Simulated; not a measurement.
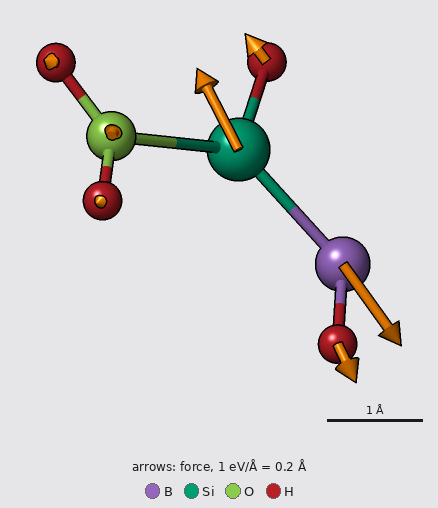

Starting geometry of BSiH4O (multiplicity 2) with the computed forces as orange arrows. The picture is a ball-and-stick view, seen from a free direction.

Computed with UKS PBE-D4/def2-SVP. Settings: force threshold 0.03 eV/Å; at most 250 steps.

Question: What follows when this structure is relaxed?

Answer: It isn't relaxed: the largest force vector, on the B atom, is 5.36 eV/Å. The final displacements have little in common with the starting forces (cosine between the two patterns 0.06). Over 28 accepted moves (34 points after the start) the energy falls by 261.7 kJ/mol. The largest force component goes from 3.9 to 0.015 eV/Å. The line search rejected the trial steps at points 8, 13, 17, 19, 22, 26 of the run, counted from 0. The forces were under the threshold at step 16 (counted from 0), but the run went on from there. An H atom moves most after the best rigid fit: 1.41 Å. Largest moves by element: H 1.41 Å, Si 0.79 Å, B 0.54 Å, O 0.42 Å. Among the contacts that change: O–Si 1.897 → 2.187 Å, B–Si 1.638 → 1.886 Å, B–H 1.150 → 1.209 Å, H–Si 1.480 → 1.516 Å. Bond angles that change, for instance: Si–B–H 116.4° → 159.2°, O–Si–H 128.9° → 89.4°, B–Si–O 126.4° → 97.3°. The run took 57 s on 2 threads of Arm Neoverse V1, on a shared host.
